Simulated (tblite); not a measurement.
# Geometry relaxation of BSiCl3O2

BSiCl3O2, computed with GFN2-xTB geometry optimisation, gas phase (tblite 0.8.0).

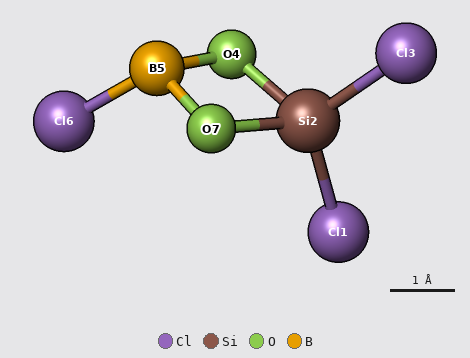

Fig. 1: The input geometry (ball-and-stick view, seen at a tilt; atoms are numbered from 1 in the order of the input). Bond lengths as drawn: B–Cl 1.84 Å, B–O 1.54 to 1.55 Å, Cl–Si 2.09 Å and O–Si 1.81 Å.

**The input**
```
{"job": {"kind": "relax", "xc": "GFN2-xTB", "basis": "xTB"}, "charge": 0, "multiplicity": 1}
Cl    -2.149605     1.529361    -0.769396
Si    -0.200671     1.291607    -0.062042
Cl     0.907503     3.001824     0.385149
O     -0.051371    -0.037759     1.163838
B      0.757883    -1.000146     0.282642
Cl    -0.093456    -2.591371    -0.079289
O      0.730669    -0.003833    -0.909795
```

The first line tells a small driver script what to run in tblite; the rest is the geometry in Å.

Command:
```bash
OMP_NUM_THREADS=1 python <driver script> task.json out
```

**The program's output**
```
step      E/eV     max force
  0    -677.61930    6.511
  1    -678.50053    4.865
  2    -679.34947    2.152
  3    -679.72873    1.589
  4    -679.84829    0.613
  5    -679.86775    0.500
  6    -679.90607    0.549
  7    -679.92335    0.512
  8    -679.94968    0.450
  9    -679.96626    0.453
 10    -679.97946    0.353
 11    -679.98835    0.323
 12    -679.99874    0.365
 13    -680.01083    0.395
 14    -680.02621    0.473
 15    -680.04585    0.452
 16    -680.06595    0.574
 17    -680.08373    0.549
 18    -680.10000    0.390
 19    -680.11119    0.248
 20    -680.11554    0.192
 21    -680.11670    0.091
 22    -680.11711    0.068
 23    -680.11748    0.079
 24    -680.11795    0.085
 25    -680.11862    0.114
 26    -680.11953    0.074
 27    -680.11989    0.047
 28    -680.11997    0.017
 29    -680.11998    0.007
```

**Trajectory as extended XYZ (Å, eV, eV/Å), 30 frames, from step=0 to step=29**
```
7
Properties=species:S:1:pos:R:3:forces:R:3 step=0 energy=-677.61930
Cl   -2.1496    1.5294   -0.7694    1.7930  -0.2250   0.6460
Si   -0.2007    1.2916   -0.0620    1.0920  -2.5260   0.3610
Cl    0.9075    3.0018    0.3851   -0.9730  -1.4580  -0.3920
O    -0.0514   -0.0378    1.1638    1.4390  -0.3040  -1.3090
B     0.7579   -1.0001    0.2826   -5.2370   3.3120  -2.0010
Cl   -0.0935   -2.5914   -0.0793    1.7530   1.4540   0.7160
O     0.7307   -0.0038   -0.9098    0.1330  -0.2520   1.9790
7
Properties=species:S:1:pos:R:3:forces:R:3 step=1 energy=-678.50053
Cl   -2.1240    1.5262   -0.7602    1.7040  -0.2780   0.6130
Si   -0.1851    1.2555   -0.0569    0.8610  -1.6770   0.3050
Cl    0.8936    2.9810    0.3796   -0.8940  -1.4340  -0.3610
O    -0.0308   -0.0421    1.1451    0.7010  -0.0430  -0.4420
B     0.6831   -0.9528    0.2541   -4.0300   2.2010  -1.6050
Cl   -0.0684   -2.5706   -0.0691    1.4870   1.2750   0.6060
O     0.7326   -0.0074   -0.8815    0.1710  -0.0450   0.8840
7
Properties=species:S:1:pos:R:3:forces:R:3 step=2 energy=-679.34947
Cl   -2.0724    1.5179   -0.7416    1.4250  -0.3300   0.5090
Si   -0.1586    1.2032   -0.0476    0.3630  -0.0790   0.2110
Cl    0.8665    2.9377    0.3686   -0.6710  -1.2380  -0.2750
O    -0.0082   -0.0439    1.1300   -0.5370   0.6420   1.1150
B     0.5591   -0.8842    0.2049   -1.9180  -0.4390  -0.8710
Cl   -0.0230   -2.5318   -0.0505    1.0200   0.8870   0.4110
O     0.7377   -0.0092   -0.8526    0.3180   0.5570  -1.1010
7
Properties=species:S:1:pos:R:3:forces:R:3 step=3 energy=-679.72873
Cl   -2.0127    1.5063   -0.7202    0.8770  -0.2910   0.3070
Si   -0.1356    1.1705   -0.0377    0.0620   0.9140   0.1770
Cl    0.8367    2.8868    0.3565   -0.2820  -0.7090  -0.1220
O    -0.0054   -0.0314    1.1438   -0.8340   0.5780   1.0650
B     0.4454   -0.8536    0.1576   -0.5090  -1.2750  -0.1520
Cl    0.0251   -2.4905   -0.0310    0.5300   0.2260   0.2060
O     0.7474    0.0017   -0.8579    0.1560   0.5570  -1.4800
7
Properties=species:S:1:pos:R:3:forces:R:3 step=4 energy=-679.84829
Cl   -1.9715    1.4963   -0.7056    0.3040  -0.1890   0.1000
Si   -0.1236    1.1698   -0.0299    0.1490   0.4280   0.1240
Cl    0.8190    2.8528    0.3491    0.1560  -0.0020   0.0570
O    -0.0155   -0.0178    1.1633   -0.5850   0.1330  -0.0050
B     0.3830   -0.8571    0.1337    0.1610  -0.0240   0.0750
Cl    0.0559   -2.4691   -0.0187    0.2320  -0.4620   0.0840
O     0.7536    0.0146   -0.8809   -0.4170   0.1160  -0.4350
7
Properties=species:S:1:pos:R:3:forces:R:3 step=5 energy=-679.86775
Cl   -1.9644    1.4928   -0.7032    0.2000  -0.1510   0.0640
Si   -0.1205    1.1762   -0.0275    0.1270   0.1840   0.0770
Cl    0.8204    2.8508    0.3496    0.2440   0.1370   0.0930
O    -0.0250   -0.0149    1.1641   -0.4560   0.0490  -0.1910
B     0.3815   -0.8575    0.1334    0.1040   0.0860   0.0240
Cl    0.0614   -2.4750   -0.0166    0.2530  -0.3410   0.0960
O     0.7475    0.0172   -0.8887   -0.4720   0.0360  -0.1630
7
Properties=species:S:1:pos:R:3:forces:R:3 step=6 energy=-679.90607
Cl   -1.9437    1.4810   -0.6963   -0.0910  -0.0240  -0.0400
Si   -0.1106    1.1930   -0.0206    0.0190  -0.1840  -0.0340
Cl    0.8319    2.8521    0.3538    0.3930   0.3520   0.1530
O    -0.0583   -0.0079    1.1587   -0.1010  -0.1780  -0.4080
B     0.3804   -0.8561    0.1325   -0.1590   0.1210  -0.1110
Cl    0.0817   -2.4957   -0.0089    0.3330   0.0790   0.1360
O     0.7194    0.0232   -0.9082   -0.3940  -0.1640   0.3030
7
Properties=species:S:1:pos:R:3:forces:R:3 step=7 energy=-679.92335
Cl   -1.9335    1.4743   -0.6930   -0.2320   0.0510  -0.0900
Si   -0.1051    1.2000   -0.0174   -0.0140  -0.1500  -0.0550
Cl    0.8434    2.8569    0.3581    0.3820   0.3070   0.1490
O    -0.0775   -0.0066    1.1513    0.0280  -0.2500  -0.3360
B     0.3758   -0.8549    0.1298   -0.2610   0.0600  -0.1350
Cl    0.0982   -2.5042   -0.0024    0.3460   0.2000   0.1410
O     0.6997    0.0242   -0.9154   -0.2500  -0.2190   0.3270
7
Properties=species:S:1:pos:R:3:forces:R:3 step=8 energy=-679.94968
Cl   -1.9202    1.4643   -0.6891   -0.3880   0.1760  -0.1460
Si   -0.0957    1.2113   -0.0126   -0.0550   0.0140  -0.0560
Cl    0.8688    2.8681    0.3678    0.2810   0.0960   0.1080
O    -0.1095   -0.0093    1.1354    0.1430  -0.2440  -0.0830
B     0.3594   -0.8532    0.1217   -0.3290  -0.0850  -0.1100
Cl    0.1344   -2.5134    0.0118    0.3210   0.2380   0.1270
O     0.6638    0.0219   -0.9239    0.0270  -0.1940   0.1600
7
Properties=species:S:1:pos:R:3:forces:R:3 step=9 energy=-679.96626
Cl   -1.9178    1.4611   -0.6889   -0.3630   0.2350  -0.1340
Si   -0.0904    1.2188   -0.0103   -0.1020   0.0880  -0.0500
Cl    0.8894    2.8754    0.3755    0.1740  -0.0940   0.0660
O    -0.1274   -0.0150    1.1246    0.1230  -0.1140   0.1040
B     0.3407   -0.8535    0.1138   -0.2570  -0.1540  -0.0510
Cl    0.1643   -2.5144    0.0236    0.2680   0.1100   0.0990
O     0.6420    0.0173   -0.9273    0.1570  -0.0700  -0.0340
7
Properties=species:S:1:pos:R:3:forces:R:3 step=10 energy=-679.97946
Cl   -1.9224    1.4635   -0.6911   -0.2310   0.2540  -0.0820
Si   -0.0883    1.2245   -0.0096   -0.1480   0.0750  -0.0530
Cl    0.9086    2.8783    0.3828    0.0720  -0.2500   0.0270
O    -0.1382   -0.0215    1.1180    0.0400   0.0590   0.1820
B     0.3187   -0.8557    0.1056   -0.0930  -0.1130   0.0070
Cl    0.1940   -2.5120    0.0351    0.2020  -0.0990   0.0680
O     0.6284    0.0125   -0.9298    0.1570   0.0740  -0.1480
7
Properties=species:S:1:pos:R:3:forces:R:3 step=11 energy=-679.98835
Cl   -1.9295    1.4702   -0.6940   -0.1030   0.2470  -0.0320
Si   -0.0897    1.2279   -0.0103   -0.1690   0.0210  -0.0600
Cl    0.9225    2.8753    0.3880    0.0120  -0.3220   0.0050
O    -0.1437   -0.0247    1.1163   -0.0230   0.1490   0.1210
B     0.3012   -0.8579    0.0997    0.0610  -0.0190   0.0400
Cl    0.2178   -2.5118    0.0442    0.1560  -0.2080   0.0470
O     0.6224    0.0107   -0.9328    0.0670   0.1320  -0.1200
7
Properties=species:S:1:pos:R:3:forces:R:3 step=12 energy=-679.99874
Cl   -1.9403    1.4834   -0.6982    0.0370   0.2280   0.0220
Si   -0.0951    1.2316   -0.0127   -0.1780  -0.0510  -0.0660
Cl    0.9396    2.8656    0.3946   -0.0420  -0.3620  -0.0150
O    -0.1506   -0.0257    1.1154   -0.0800   0.1800  -0.0200
B     0.2823   -0.8602    0.0935    0.2270   0.0670   0.0710
Cl    0.2494   -2.5157    0.0560    0.1090  -0.1910   0.0290
O     0.6156    0.0108   -0.9374   -0.0730   0.1300  -0.0220
7
Properties=species:S:1:pos:R:3:forces:R:3 step=13 energy=-680.01083
Cl   -1.9544    1.5046   -0.7034    0.1610   0.1990   0.0690
Si   -0.1060    1.2352   -0.0172   -0.1680  -0.1170  -0.0630
Cl    0.9595    2.8472    0.4021   -0.0840  -0.3610  -0.0310
O    -0.1595   -0.0240    1.1135   -0.1290   0.1340  -0.1680
B     0.2667   -0.8624    0.0885    0.3650   0.1140   0.1000
Cl    0.2880   -2.5238    0.0701    0.0650  -0.0310   0.0160
O     0.6066    0.0129   -0.9425   -0.2090   0.0630   0.0770
7
Properties=species:S:1:pos:R:3:forces:R:3 step=14 energy=-680.02621
Cl   -1.9714    1.5361   -0.7095    0.2480   0.1550   0.1010
Si   -0.1242    1.2378   -0.0247   -0.1260  -0.1640  -0.0470
Cl    0.9807    2.8174    0.4103   -0.1070  -0.3060  -0.0400
O    -0.1705   -0.0196    1.1095   -0.1710   0.0120  -0.2620
B     0.2594   -0.8645    0.0866    0.4330   0.1500   0.1160
Cl    0.3324   -2.5339    0.0862    0.0240   0.2120   0.0090
O     0.5945    0.0164   -0.9472   -0.3020  -0.0600   0.1240
7
Properties=species:S:1:pos:R:3:forces:R:3 step=15 energy=-680.04585
Cl   -1.9888    1.5782   -0.7153    0.2620   0.1050   0.1030
Si   -0.1500    1.2381   -0.0352   -0.0490  -0.1870  -0.0170
Cl    1.0010    2.7745    0.4181   -0.0930  -0.1840  -0.0360
O    -0.1848   -0.0134    1.1022   -0.1910  -0.1600  -0.2470
B     0.2652   -0.8653    0.0892    0.3760   0.1810   0.1000
Cl    0.3803   -2.5425    0.1032    0.0000   0.4520   0.0090
O     0.5780    0.0201   -0.9512   -0.3040  -0.2060   0.0870
7
Properties=species:S:1:pos:R:3:forces:R:3 step=16 energy=-680.06595
Cl   -1.9990    1.6206   -0.7183    0.1650   0.0790   0.0640
Si   -0.1758    1.2356   -0.0453    0.0370  -0.1850   0.0140
Cl    1.0167    2.7283    0.4242   -0.0370  -0.0300  -0.0170
O    -0.2028   -0.0094    1.0923   -0.1710  -0.2950  -0.1100
B     0.2807   -0.8627    0.0949    0.1990   0.1500   0.0550
Cl    0.4240   -2.5433    0.1188    0.0040   0.5740   0.0190
O     0.5572    0.0206   -0.9555   -0.1970  -0.2930  -0.0260
7
Properties=species:S:1:pos:R:3:forces:R:3 step=17 energy=-680.08373
Cl   -2.0012    1.6569   -0.7185    0.0180   0.0850   0.0070
Si   -0.1954    1.2311   -0.0526    0.1050  -0.1480   0.0370
Cl    1.0314    2.6875    0.4297    0.0120   0.0740   0.0000
O    -0.2259   -0.0110    1.0815   -0.1250  -0.3150   0.0590
B     0.2928   -0.8569    0.0988    0.0210   0.0200   0.0180
Cl    0.4671   -2.5342    0.1347    0.0190   0.5480   0.0280
O     0.5322    0.0161   -0.9625   -0.0510  -0.2630  -0.1470
7
Properties=species:S:1:pos:R:3:forces:R:3 step=18 energy=-680.10000
Cl   -2.0012    1.6936   -0.7182   -0.0750   0.0940  -0.0290
Si   -0.2107    1.2248   -0.0583    0.1320  -0.0690   0.0450
Cl    1.0502    2.6486    0.4368    0.0130   0.0950  -0.0020
O    -0.2547   -0.0186    1.0706   -0.0720  -0.2230   0.1690
B     0.2960   -0.8505    0.0994   -0.0910  -0.1430  -0.0040
Cl    0.5189   -2.5153    0.1545    0.0320   0.3880   0.0300
O     0.5025    0.0070   -0.9736    0.0600  -0.1430  -0.2100
7
Properties=species:S:1:pos:R:3:forces:R:3 step=19 energy=-680.11119
Cl   -2.0021    1.7276   -0.7183   -0.0520   0.0820  -0.0190
Si   -0.2206    1.2185   -0.0620    0.0910   0.0130   0.0300
Cl    1.0708    2.6156    0.4443   -0.0280   0.0570  -0.0180
O    -0.2834   -0.0290    1.0624   -0.0240  -0.0880   0.1460
B     0.2882   -0.8473    0.0964   -0.1040  -0.2250  -0.0150
Cl    0.5736   -2.4927    0.1757    0.0370   0.1780   0.0270
O     0.4745   -0.0029   -0.9873    0.0810  -0.0180  -0.1510
7
Properties=species:S:1:pos:R:3:forces:R:3 step=20 energy=-680.11554
Cl   -2.0026    1.7485   -0.7185    0.0050   0.0650   0.0040
Si   -0.2243    1.2152   -0.0635    0.0310   0.0360   0.0110
Cl    1.0841    2.5967    0.4490   -0.0530   0.0310  -0.0270
O    -0.3012   -0.0360    1.0589    0.0050  -0.0140   0.0460
B     0.2759   -0.8487    0.0920   -0.0570  -0.1830  -0.0150
Cl    0.6110   -2.4776    0.1904    0.0300   0.0400   0.0180
O     0.4581   -0.0084   -0.9971    0.0390   0.0240  -0.0370
7
Properties=species:S:1:pos:R:3:forces:R:3 step=21 energy=-680.11670
Cl   -2.0022    1.7572   -0.7184    0.0310   0.0570   0.0150
Si   -0.2249    1.2144   -0.0638    0.0010   0.0180   0.0020
Cl    1.0887    2.5899    0.4506   -0.0520   0.0310  -0.0250
O    -0.3078   -0.0388    1.0578    0.0110  -0.0020  -0.0180
B     0.2677   -0.8517    0.0890   -0.0180  -0.0890  -0.0100
Cl    0.6274   -2.4714    0.1969    0.0220  -0.0280   0.0120
O     0.4521   -0.0099   -1.0009    0.0040   0.0130   0.0240
7
Properties=species:S:1:pos:R:3:forces:R:3 step=22 energy=-680.11711
Cl   -2.0018    1.7620   -0.7182    0.0370   0.0550   0.0170
Si   -0.2254    1.2146   -0.0640   -0.0050  -0.0020   0.0020
Cl    1.0905    2.5875    0.4510   -0.0490   0.0320  -0.0230
O    -0.3106   -0.0399    1.0567    0.0070  -0.0110  -0.0360
B     0.2632   -0.8543    0.0873    0.0060  -0.0290  -0.0040
Cl    0.6357   -2.4700    0.2002    0.0120  -0.0370   0.0060
O     0.4493   -0.0102   -1.0021   -0.0080  -0.0080   0.0380
7
Properties=species:S:1:pos:R:3:forces:R:3 step=23 energy=-680.11748
Cl   -2.0005    1.7657   -0.7176    0.0310   0.0520   0.0150
Si   -0.2252    1.2144   -0.0638   -0.0110  -0.0290   0.0020
Cl    1.0887    2.5877    0.4501   -0.0310   0.0460  -0.0150
O    -0.3108   -0.0409    1.0561   -0.0050  -0.0190  -0.0310
B     0.2610   -0.8573    0.0863    0.0140   0.0530  -0.0010
Cl    0.6387   -2.4694    0.2016    0.0150  -0.0780   0.0050
O     0.4490   -0.0106   -1.0016   -0.0130  -0.0250   0.0250
7
Properties=species:S:1:pos:R:3:forces:R:3 step=24 energy=-680.11795
Cl   -1.9990    1.7753   -0.7167    0.0210   0.0480   0.0120
Si   -0.2267    1.2145   -0.0641   -0.0010  -0.0510   0.0050
Cl    1.0891    2.5862    0.4498   -0.0280   0.0420  -0.0130
O    -0.3146   -0.0429    1.0534   -0.0170  -0.0340  -0.0070
B     0.2574   -0.8608    0.0847    0.0360   0.0760   0.0070
Cl    0.6498   -2.4709    0.2060   -0.0060  -0.0330  -0.0050
O     0.4450   -0.0117   -1.0020   -0.0050  -0.0480   0.0000
7
Properties=species:S:1:pos:R:3:forces:R:3 step=25 energy=-680.11862
Cl   -1.9960    1.7826   -0.7152    0.0030   0.0390   0.0050
Si   -0.2269    1.2128   -0.0638    0.0010  -0.0660   0.0040
Cl    1.0834    2.5894    0.4471   -0.0040   0.0500  -0.0030
O    -0.3144   -0.0453    1.0523   -0.0300  -0.0320   0.0280
B     0.2586   -0.8639    0.0848    0.0240   0.1110   0.0070
Cl    0.6507   -2.4726    0.2065    0.0000  -0.0560  -0.0040
O     0.4456   -0.0134   -1.0006    0.0060  -0.0470  -0.0370
7
Properties=species:S:1:pos:R:3:forces:R:3 step=26 energy=-680.11953
Cl   -1.9914    1.7948   -0.7127   -0.0170   0.0200  -0.0030
Si   -0.2275    1.2093   -0.0634    0.0080  -0.0520   0.0020
Cl    1.0748    2.5954    0.4431    0.0110   0.0370   0.0050
O    -0.3152   -0.0495    1.0511   -0.0310  -0.0140   0.0610
B     0.2622   -0.8666    0.0855    0.0030   0.0690   0.0060
Cl    0.6520   -2.4769    0.2072    0.0020  -0.0350  -0.0050
O     0.4462   -0.0169   -0.9997    0.0230  -0.0240  -0.0660
7
Properties=species:S:1:pos:R:3:forces:R:3 step=27 energy=-680.11989
Cl   -1.9893    1.7993   -0.7115   -0.0160   0.0060  -0.0040
Si   -0.2271    1.2068   -0.0629    0.0090  -0.0220  -0.0020
Cl    1.0697    2.6005    0.4408    0.0090   0.0170   0.0050
O    -0.3149   -0.0515    1.0519   -0.0160   0.0010   0.0440
B     0.2650   -0.8668    0.0863   -0.0080   0.0140   0.0040
Cl    0.6495   -2.4797    0.2063    0.0040  -0.0140  -0.0040
O     0.4480   -0.0188   -0.9997    0.0190  -0.0030  -0.0430
7
Properties=species:S:1:pos:R:3:forces:R:3 step=28 energy=-680.11997
Cl   -1.9890    1.7990   -0.7113   -0.0070   0.0010  -0.0010
Si   -0.2263    1.2060   -0.0626    0.0060  -0.0030  -0.0040
Cl    1.0683    2.6029    0.4402    0.0020   0.0040   0.0020
O    -0.3144   -0.0518    1.0530   -0.0050   0.0050   0.0150
B     0.2655   -0.8666    0.0866   -0.0070  -0.0070   0.0040
Cl    0.6474   -2.4808    0.2054    0.0030  -0.0020  -0.0030
O     0.4494   -0.0191   -1.0001    0.0080   0.0020  -0.0130
7
Properties=species:S:1:pos:R:3:forces:R:3 step=29 energy=-680.11998
Cl   -1.9891    1.7980   -0.7114   -0.0020   0.0000   0.0010
Si   -0.2258    1.2060   -0.0626    0.0030   0.0010  -0.0040
Cl    1.0682    2.6038    0.4402   -0.0010   0.0000   0.0010
O    -0.3140   -0.0516    1.0535   -0.0010   0.0040   0.0010
B     0.2652   -0.8665    0.0866   -0.0030  -0.0050   0.0030
Cl    0.6465   -2.4810    0.2050    0.0020   0.0010  -0.0030
O     0.4500   -0.0190   -1.0002    0.0010   0.0000   0.0000
```

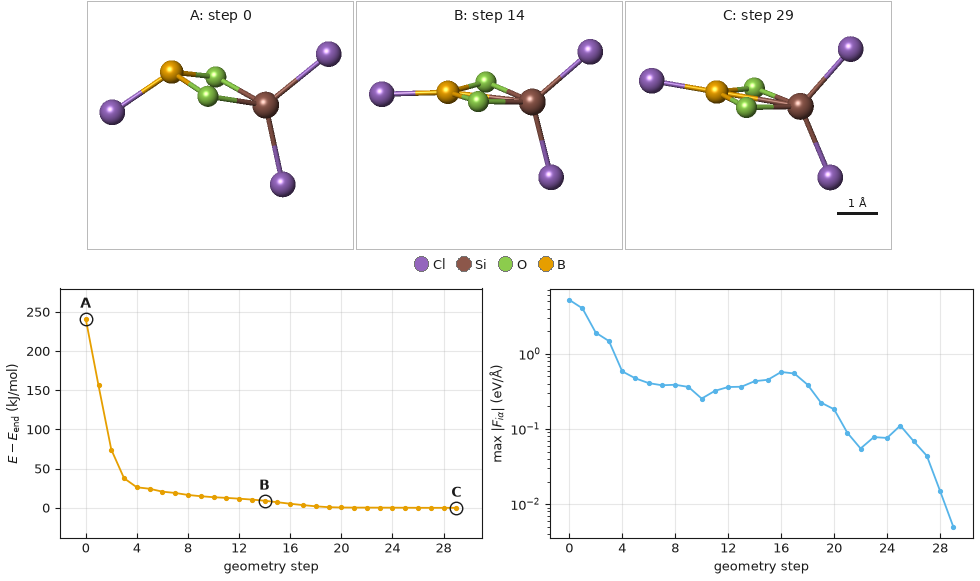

Fig. 2: Frames of the relaxation (ball-and-stick view, seen at a tilt) above the curves, on which the letters mark them (steps are counted from 0).

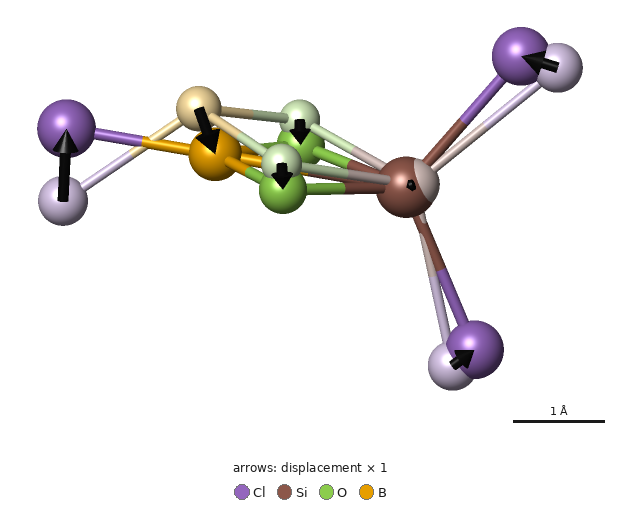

Fig. 3: Start (faint) and end (solid) with the displacements as black arrows, at true length (ball-and-stick view, seen at a tilt). The two geometries are laid on each other by the best rigid fit. The atom that moves furthest after the best rigid fit is Cl6 (0.82 Å). By element the largest moves are Cl 0.82 Å, B 0.54 Å, O 0.29 Å, Si 0.09 Å. Among the contacts that change: Si2–B5 2.508 → 2.135 Å, B5–Cl6 1.841 → 1.663 Å, B5–O7 1.554 → 1.391 Å, O4–B5 1.535 → 1.391 Å. Among the angles that change: Cl6–B5–O7 113.3° → 128.1°, O4–B5–Cl6 114.3° → 127.9°, O4–B5–O7 91.7° → 104.0°. After 29 geometry steps the energy has fallen by 241.3 kJ/mol. Largest force component: 5.2 eV/Å at the start, 0.005 eV/Å at the end. (Atoms are counted from 1 in the order of the input.)

**Results in brief**

| quantity | value |
| --- | --- |
| outcome | converged |
| total energy | −680.1200 eV |
| hardware | 1 CPU thread, shared host |
| wall time | 1.7 s |
| peak memory | 0.18 GiB |

Hardware used: one thread of Intel Xeon Platinum 8488C. The machine was shared with other jobs.
